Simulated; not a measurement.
# What density does to amorphous silicon

Eight cells of 80 atoms were melted with the modified Tersoff potential of Kumagai and co-workers (2007) and cooled at 10 K/ps, then relaxed with PBE at fixed density. Neighbours are counted within 2.8 Å in all cells; bars show the error that counting so few atoms brings.

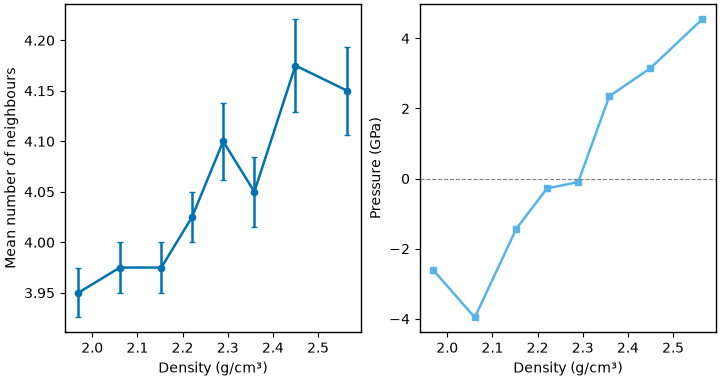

The mean number of neighbours rises from 3.95 at 1.969 g/cm³ to 4.15 at 2.565 g/cm³. PBE finds no pressure at about 2.29 g/cm³, the density at which such a cell would rest; so small a cell, quenched this fast, needn't agree with the real solid.

Unless a measurement is named, the values are calculated.

Measured cost of the runs behind these results (relaxation of atoms, PBE, Si, 80 atoms, k-mesh 1×1×1, cutoff 420 eV), on shared hosts:

| hardware | runs | wall time |
| --- | --- | --- |
| 4 threads of Arm Neoverse V1 | 2 | 61 to 94 s each |
| 4 threads of Intel Xeon Platinum 8581C at 2.30GHz (Emerald Rapids) | 1 | 53 s |
| 4 threads of Intel Xeon at 2.60GHz (Ice Lake) | 1 | 1.9 min |
| 4 threads of Intel Xeon at 2.50GHz (Skylake/Cascade Lake) | 2 | 3.5 to 6.5 min each |
| 4 threads of Intel Xeon at 2.70GHz | 2 | 3 to 3.1 min each |
